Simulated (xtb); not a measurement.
## C2H4AlNS: frequency calculation

The run: frequency calculation of C2H4AlNS, SMILES [NH2][Al]1[CH]=[C]1S. Method and program: GFN2-xTB (xtb 6.7.1).

The geometry was optimised with GFN2-xTB.

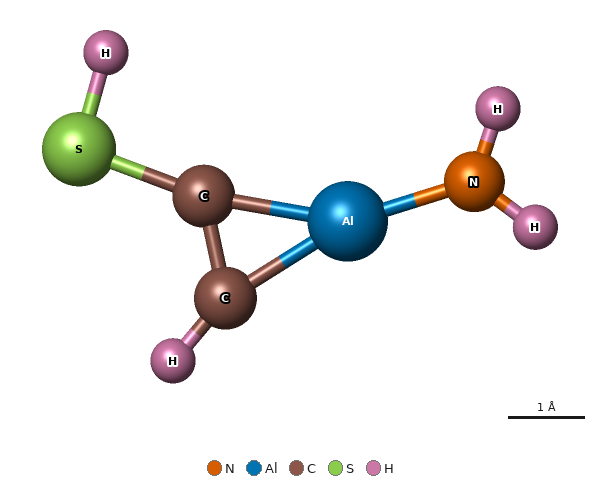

**Figure 1.** The structure (ball-and-stick view, seen on its broad side). Sticks mark near contacts.

Key numbers

| quantity | value |
| --- | --- |
| outcome | converged |
| electrons treated | 26 |
| total energy | −13.449217 hartree |
| dispersion energy | −0.004929 hartree |
| basis functions | 36 |
| HOMO | −9.19 eV |
| LUMO | −7.42 eV |
| zero-point energy | 0.050184 hartree |
| dipole moment | 5.73 D |
| wavenumbers, lowest and highest | 44 and 3365 cm⁻¹ |
| hardware | 1 thread of Intel Xeon @ 2.50GHz (Skylake/Cascade Lake), 189 GiB of memory available, shared host |
| wall time | 0.7 s |
| peak memory | 0.071 GiB |

The input (geom.xyz)
```
9

N      0.67288700     0.68755700    -2.23423100
Al     0.37037600    -0.11329800    -0.67966500
C      0.31650800    -1.33871900     0.80401000
C     -0.41006000    -0.19622500     1.11607200
S     -1.24210500     0.02567100     2.68206200
H      0.34881700     1.61761000    -2.48836500
H      1.19115700     0.29970500    -3.01773800
H      0.47764600    -2.21418600     1.42786600
H     -1.72522700     1.23188400     2.38997900
```

File input.inp
```
$hess
   step=0.0002
$end
```

Run as:
```bash
xtb geom.xyz -I input.inp --hess > geom.out 2> xtb.err
```

Log
```
* xtb version 6.7.1
   ID    Z sym.   atoms
    1    7 N      1
    2   13 Al     2
    3    6 C      3, 4
    4   16 S      5
    5    1 H      6-9

           -------------------------------------------------
          |                Calculation Setup                |
           -------------------------------------------------

          program call               : xtb geom.xyz -I input.inp --hess
          coordinate file            : geom.xyz
          omp threads                :                     1

           -------------------------------------------------
          |                 G F N 2 - x T B                 |
           -------------------------------------------------

      * Hamiltonian:
        H0-scaling (s, p, d)           1.850000    2.230000    2.230000
        zeta-weighting                 0.500000
      * Dispersion:
        s8                             2.700000
        a1                             0.520000
        a2                             5.000000
        s9                             5.000000
      * Repulsion:
        kExp                           1.500000    1.000000
        rExp                           1.000000
      * Coulomb:
        alpha                          2.000000
        third order                    shell-resolved
        anisotropic                    true
        a3                             3.000000
        a5                             4.000000
        cn-shift                       1.200000
        cn-exp                         4.000000
        max-rad                        5.000000

          ...................................................
          :                      SETUP                      :
          :.................................................:
          :  # basis functions                  36          :
          :  # atomic orbitals                  34          :
          :  # shells                           16          :
          :  # electrons                        26          :
          :  max. iterations                   250          :
          :  Hamiltonian                  GFN2-xTB          :
          :  restarted?                      false          :
          :  GBSA solvation                  false          :
          :  PC potential                    false          :
          :  electronic temp.          300.0000000     K    :
          :  accuracy                    1.0000000          :
          :  -> integral cutoff          0.2500000E+02      :
          :  -> integral neglect         0.1000000E-07      :
          :  -> SCF convergence          0.1000000E-05 Eh   :
          :  -> wf. convergence          0.1000000E-03 e    :
          :  Broyden damping             0.4000000          :
          :  net charge                          0          :
          :  unpaired electrons                  0          :
          ...................................................

 iter      E             dE          RMSdq      gap      omega  full diag
   1    -13.5385709 -0.135386E+02  0.214E+01    2.63       0.0  T
   2    -13.5665997 -0.280287E-01  0.108E+01    2.06       1.0  T
   3    -13.3985882  0.168011E+00  0.742E+00    1.76       1.0  T
   4    -13.5796854 -0.181097E+00  0.190E+00    1.55       1.0  T
   5    -13.5889679 -0.928249E-02  0.138E+00    1.73       1.0  T
   6    -13.5953244 -0.635645E-02  0.654E-01    1.84       1.0  T
   7    -13.5967758 -0.145142E-02  0.418E-01    1.75       1.0  T
   8    -13.5967700  0.579862E-05  0.177E-01    1.75       1.0  T
   9    -13.5968369 -0.669079E-04  0.597E-02    1.77       1.0  T
  10    -13.5968450 -0.811834E-05  0.228E-02    1.77       1.5  T
  11    -13.5968460 -0.958735E-06  0.687E-03    1.77       4.9  T
  12    -13.5968460 -0.311457E-07  0.272E-03    1.77      12.3  T
  13    -13.5968460 -0.194253E-07  0.490E-04    1.77      68.1  T
  14    -13.5968460 -0.402329E-09  0.176E-04    1.77     189.3  T

   *** convergence criteria satisfied after 14 iterations ***

         #    Occupation            Energy/Eh            Energy/eV
      -------------------------------------------------------------
         1        2.0000           -0.6832070             -18.5910
       ...           ...                  ...                  ...
         7        2.0000           -0.4708582             -12.8127
         8        2.0000           -0.4512223             -12.2784
         9        2.0000           -0.4194592             -11.4141
        10        2.0000           -0.4037163             -10.9857
        11        2.0000           -0.3954399             -10.7605
        12        2.0000           -0.3435313              -9.3480
        13        2.0000           -0.3376534              -9.1880 (HOMO)
        14                         -0.2727739              -7.4226 (LUMO)
        15                         -0.2187824              -5.9534
        16                         -0.1723529              -4.6900
        17                         -0.1427453              -3.8843
        18                         -0.1351978              -3.6789
       ...                                ...                  ...
        34                          1.3078489              35.5884
      -------------------------------------------------------------
                  HL-Gap            0.0648795 Eh            1.7655 eV
             Fermi-level           -0.3052137 Eh           -8.3053 eV

 SCC (total)                   0 d,  0 h,  0 min,  0.011 sec
 SCC setup                      ...        0 min,  0.000 sec (  1.033%)
 Dispersion                     ...        0 min,  0.000 sec (  0.553%)
 classical contributions        ...        0 min,  0.000 sec (  0.227%)
 integral evaluation            ...        0 min,  0.001 sec ( 12.792%)
 iterations                     ...        0 min,  0.006 sec ( 59.018%)
 molecular gradient             ...        0 min,  0.003 sec ( 24.912%)
 printout                       ...        0 min,  0.000 sec (  1.297%)

         :::::::::::::::::::::::::::::::::::::::::::::::::::::
         ::                     SUMMARY                     ::
         :::::::::::::::::::::::::::::::::::::::::::::::::::::
         :: total energy             -13.449217038652 Eh    ::
         :: gradient norm              0.000032927015 Eh/a0 ::
         :: HOMO-LUMO gap              1.765459842058 eV    ::
         ::.................................................::
         :: SCC energy               -13.596843713658 Eh    ::
         :: -> isotropic ES            0.042040982920 Eh    ::
         :: -> anisotropic ES          0.003002705199 Eh    ::
         :: -> anisotropic XC         -0.003027966109 Eh    ::
         :: -> dispersion             -0.004929394084 Eh    ::
         :: repulsion energy           0.147626675005 Eh    ::
         :: add. restraining           0.000000000000 Eh    ::
         :: total charge              -0.000000000000 e     ::
         :::::::::::::::::::::::::::::::::::::::::::::::::::::

           -------------------------------------------------
          |                Numerical Hessian                |
           -------------------------------------------------
step length          :   0.00020
SCC accuracy         :   0.30000
Hessian scale factor :   1.00000
frozen atoms in %    :   0.00000    0
RMS gradient         :   0.00003
estimated CPU  time      0.01 min

writing file <hessian>.

 projected vibrational frequencies (cm⁻¹)
eigval :       -0.00    -0.00    -0.00     0.00     0.00     0.00
eigval :       43.62    94.32   115.00   199.63   239.03   310.43
eigval :      333.54   379.40   464.93   587.51   765.44   781.05
eigval :      829.01   939.72  1064.99  1379.19  1436.06  2411.62
eigval :     2947.43  3341.34  3364.84
           -------------------------------------------------
          |                Property Printout                |
           -------------------------------------------------

    * Orbital Energies and Occupations

         #    Occupation            Energy/Eh            Energy/eV
      -------------------------------------------------------------
         1        2.0000           -0.6832066             -18.5910
         2        2.0000           -0.6171471             -16.7934
         3        2.0000           -0.5768611             -15.6972
         4        2.0000           -0.5328915             -14.5007
         5        2.0000           -0.5043277             -13.7235
         6        2.0000           -0.4979543             -13.5500
         7        2.0000           -0.4708580             -12.8127
         8        2.0000           -0.4512221             -12.2784
         9        2.0000           -0.4194591             -11.4141
        10        2.0000           -0.4037162             -10.9857
        11        2.0000           -0.3954401             -10.7605
        12        2.0000           -0.3435309              -9.3480
        13        2.0000           -0.3376536              -9.1880 (HOMO)
        14                         -0.2727748              -7.4226 (LUMO)
        15                         -0.2187827              -5.9534
        16                         -0.1723531              -4.6900
        17                         -0.1427463              -3.8843
        18                         -0.1351984              -3.6789
        19                         -0.1098502              -2.9892
        20                         -0.0760753              -2.0701
        21                         -0.0747153              -2.0331
        22                          0.0157971               0.4299
        23                          0.0209442               0.5699
        24                          0.0536404               1.4596
       ...                                ...                  ...
        34                          1.3078478              35.5884
      -------------------------------------------------------------
                  HL-Gap            0.0648788 Eh            1.7654 eV
             Fermi-level           -0.3052142 Eh           -8.3053 eV

     #   Z          covCN         q      C6AA      α(0)
     1   7 N        2.504    -0.350    29.070     8.007
     2  13 Al       2.469     0.260    99.089    20.531
     3   6 C        2.773    -0.123    31.121     9.137
     4   6 C        2.792    -0.067    29.660     8.921
     5  16 S        1.919    -0.292   153.701    20.866
     6   1 H        0.861     0.201     1.100     1.643
     7   1 H        0.861     0.196     1.127     1.663
     8   1 H        0.925     0.033     2.549     2.497
     9   1 H        0.923     0.144     1.434     1.873

 Mol. C6AA /au·bohr⁶  :       1876.517375
 Mol. C8AA /au·bohr⁸  :      80213.528363
 Mol. α(0) /au        :         75.138037

Wiberg/Mayer (AO) data.
largest (>0.10) Wiberg bond orders for each atom

 ---------------------------------------------------------------------------
     #   Z sym  total        # sym  WBO       # sym  WBO       # sym  WBO
 ---------------------------------------------------------------------------
     1   7 N    3.305 --     2 Al   1.407     7 H    0.896     6 H    0.892
     2  13 Al   3.708 --     1 N    1.407     3 C    1.118     4 C    0.947
     3   6 C    3.945 --     4 C    1.681     2 Al   1.118     8 H    0.938
                             5 S    0.130
     4   6 C    3.752 --     3 C    1.681     5 S    1.051     2 Al   0.947
     5  16 S    2.232 --     4 C    1.051     9 H    0.964     3 C    0.130
     6   1 H    0.958 --     1 N    0.892
     7   1 H    0.961 --     1 N    0.896
     8   1 H    0.998 --     3 C    0.938
     9   1 H    0.979 --     5 S    0.964
 ---------------------------------------------------------------------------

Topologies differ in total number of bonds
Writing topology from bond orders to xtbtopo.mol

molecular dipole:
                 x           y           z       tot (Debye)
 q only:        0.535       0.737      -1.991
   full:        0.542       0.772      -2.049       5.733
molecular quadrupole (traceless):
                xx          xy          yy          xz          yz          zz
 q only:       -0.497      -1.465       1.620      -0.084       0.102      -1.123
Molecule has no symmetry elements
It seems to be the C1 point group
  q+dip:       -3.012      -2.067       2.324      -0.840      -2.825       0.688
   full:        0.113      -1.863       2.614       0.646       0.885      -2.727

           -------------------------------------------------
          |               Frequency Printout                |
           -------------------------------------------------
 projected vibrational frequencies (cm⁻¹)
eigval :       -0.00    -0.00    -0.00     0.00     0.00     0.00
eigval :       43.62    94.32   115.00   199.63   239.03   310.43
eigval :      333.54   379.40   464.93   587.51   765.44   781.05
eigval :      829.01   939.72  1064.99  1379.19  1436.06  2411.62
eigval :     2947.43  3341.34  3364.84
 reduced masses (amu)
   1: 12.72   2: 21.93   3: 20.26   4: 28.11   5: 21.23   6: 18.43   7:  1.71   8:  8.91
   9: 16.41  10: 13.44  11: 17.41  12: 12.51  13:  3.88  14: 22.57  15:  6.86  16: 10.89
  17: 11.33  18:  4.14  19:  5.29  20: 18.48  21:  5.09  22: 11.91  23:  2.31  24:  1.97
  25:  1.90  26:  1.57  27:  2.07
 IR intensities (km·mol⁻¹)
   1:  8.63   2:  1.85   3:  3.55   4:  2.00   5:  0.50   6:  2.72   7: 14.01   8: 10.85
   9: 10.13  10:  8.96  11:  0.85  12: 34.13  13:217.92  14: 22.47  15: 62.54  16:  7.50
  17: 76.21  18:106.08  19:195.91  20:145.69  21: 89.02  22: 99.60  23: 26.62  24:188.12
  25:  7.16  26: 53.27  27:  3.98
 Raman intensities (Ä⁴*amu⁻¹)
   1:  0.00   2:  0.00   3:  0.00   4:  0.00   5:  0.00   6:  0.00   7:  0.00   8:  0.00
   9:  0.00  10:  0.00  11:  0.00  12:  0.00  13:  0.00  14:  0.00  15:  0.00  16:  0.00
  17:  0.00  18:  0.00  19:  0.00  20:  0.00  21:  0.00  22:  0.00  23:  0.00  24:  0.00
  25:  0.00  26:  0.00  27:  0.00
 output can be read by thermo (or use thermo option).
 writing <g98.out> molden fake output.
 recommended (thermochemical) frequency scaling factor: 1.0
           -------------------------------------------------
          |             Thermodynamic Functions             |
           -------------------------------------------------

c1  symmetry found (for desy threshold:  0.10E+00) used in thermo

          ...................................................
          :                      SETUP                      :
          :.................................................:
          :  # frequencies                          21      :
          :  # imaginary freq.                       0      :
          :  linear?                             false      :
          :  only rotor calc.                    false      :
          :  symmetry                               c1      :
          :  rotational number                       1      :
          :  scaling factor                  1.0000000      :
          :  rotor cutoff                   50.0000000 cm⁻¹ :
          :  imag. cutoff                  -20.0000000 cm⁻¹ :
          :.................................................:

    mode    ω/cm⁻¹     T·S(HO)/kcal·mol⁻¹    T·S(FR)/kcal·mol⁻¹   T·S(vib)
   ------------------------------------------------------------------------
       1     43.62    -1.51684 ( 36.68%)    -1.09659 ( 63.32%)    -1.25073
       2     94.32    -1.06395 ( 92.68%)    -0.86836 (  7.32%)    -1.04963
       3    115.00    -0.94892 ( 96.55%)    -0.80965 (  3.45%)    -0.94411
       4    199.63    -0.63700 ( 99.61%)    -0.64634 (  0.39%)    -0.63704
       5    239.03    -0.53968 ( 99.81%)    -0.59299 (  0.19%)    -0.53979
   ------------------------------------------------------------------------

   temp. (K)  partition function   enthalpy   heat capacity  entropy
                                   cal/mol     cal/K/mol   cal/K/mol   J/K/mol
 298.15  VIB   198.                 3283.284     18.887     20.570
         ROT  0.201E+06              888.752      2.981     27.250
         INT  0.399E+08             4172.036     21.867     47.821
         TR   0.984E+27             1481.254      4.968     39.733
         TOT                        5653.2903    26.8356    87.5535   366.3239

       T/K    H(0)-H(T)+PV         H(T)/Eh          T*S/Eh         G(T)/Eh
   ------------------------------------------------------------------------
    298.15    0.900909E-02    0.591928E-01    0.415995E-01    0.175933E-01
   ------------------------------------------------------------------------

         :::::::::::::::::::::::::::::::::::::::::::::::::::::
         ::                  THERMODYNAMIC                  ::
         :::::::::::::::::::::::::::::::::::::::::::::::::::::
         :: total free energy         -13.431623760903 Eh   ::
         ::.................................................::
         :: total energy              -13.449217038740 Eh   ::
         :: zero point energy           0.050183683340 Eh   ::
         :: G(RRHO) w/o ZPVE           -0.032590405503 Eh   ::
         :: G(RRHO) contrib.            0.017593277837 Eh   ::
         :::::::::::::::::::::::::::::::::::::::::::::::::::::

           -------------------------------------------------
          | TOTAL ENERGY              -13.449217038740 Eh   |
          | TOTAL ENTHALPY            -13.390024263845 Eh   |
          | TOTAL FREE ENERGY         -13.431623760903 Eh   |
          | GRADIENT NORM               0.000033019578 Eh/α |
          | HOMO-LUMO GAP               1.765441936439 eV   |
           -------------------------------------------------

------------------------------------------------------------------------
------------------------------------------------------------------------
 total:
 *  cpu-time:     0 d,  0 h,  0 min,  0.645 sec
 * ratio c/w:     0.995 speedup
 SCF:
 *  cpu-time:     0 d,  0 h,  0 min,  0.011 sec
 * ratio c/w:     0.999 speedup
 analytical hessian:
 *  cpu-time:     0 d,  0 h,  0 min,  0.616 sec
 * ratio c/w:     0.995 speedup
```

File vibspectrum
```
$vibrational spectrum
#  mode     symmetry     wave number   IR intensity    selection rules
#                         cm**(-1)      (km*mol⁻¹)        IR
     1                      -0.00         0.00000          -
     2                      -0.00         0.00000          -
     3                      -0.00         0.00000          -
     4                       0.00         0.00000          -
     5                       0.00         0.00000          -
     6                       0.00         0.00000          -
     7        a             43.62        14.01327         YES
     8        a             94.32        10.85002         YES
     9        a            115.00        10.13238         YES
    10        a            199.63         8.96025         YES
    11        a            239.03         0.85173         YES
    12        a            310.43        34.12794         YES
    13        a            333.54       217.91575         YES
    14        a            379.40        22.46688         YES
    15        a            464.93        62.54125         YES
    16        a            587.51         7.50317         YES
    17        a            765.44        76.21117         YES
    18        a            781.05       106.07681         YES
    19        a            829.01       195.91500         YES
    20        a            939.72       145.68536         YES
    21        a           1064.99        89.02405         YES
    22        a           1379.19        99.59613         YES
    23        a           1436.06        26.62234         YES
    24        a           2411.62       188.12362         YES
    25        a           2947.43         7.16148         YES
    26        a           3341.34        53.26731         YES
    27        a           3364.84         3.97869         YES
$end
```

Standard error
```
normal termination of xtb
```

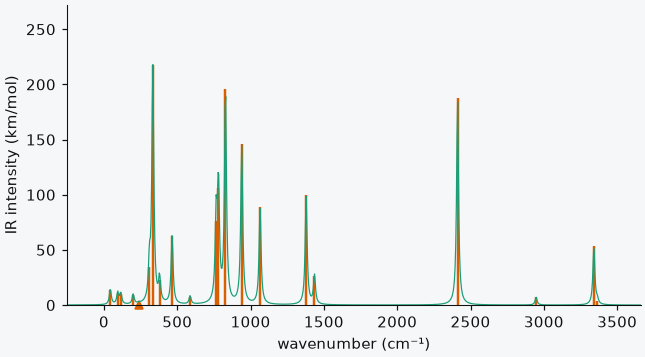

**Figure 2.** Harmonic infrared spectrum, unscaled: sticks (degenerate modes added up, dark ones marked on the axis) with a Lorentzian envelope of 16 cm⁻¹ full width, scaled to the tallest stick. 21 modes from 44 to 3365 cm⁻¹, none imaginary. The strongest line is at 334 cm⁻¹ (218 km/mol).
